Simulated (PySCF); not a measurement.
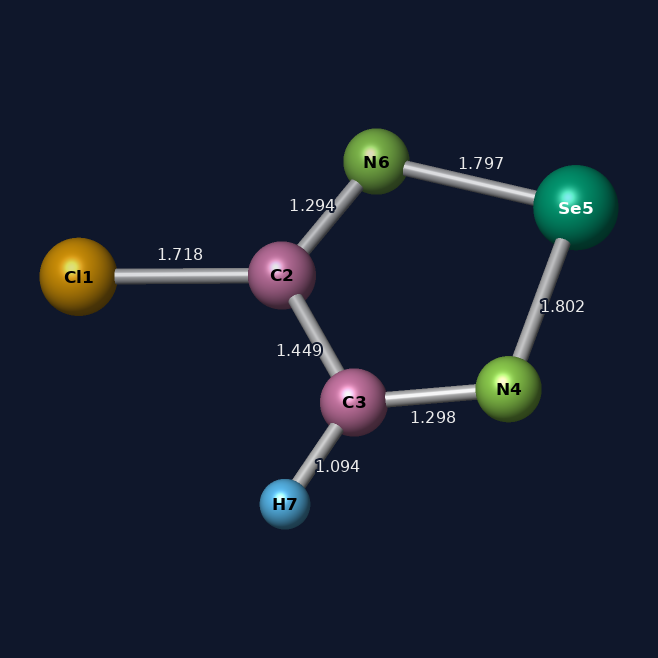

The numbers beside the sticks are distances in Å. Sticks don't show bond order. The geometry was computed by an optimisation with PBE0-D3(BJ)/def2-SVP. No frequency run is at hand to confirm it as a minimum.

Assign a bond order to each marked bond.

Answer. Cl1–C2 single; C2–C3 aromatic; C2–N6 aromatic; C3–N4 aromatic; C3–H7 single; N4–Se5 aromatic; Se5–N6 aromatic.

Write the SMILES.

Answer. Clc1cn[se]n1

The PBE0-D3(BJ)/def2-SVP geometry optimisation behind this (7 atoms in its input) took 31 s of wall time on one thread (processor not recorded).
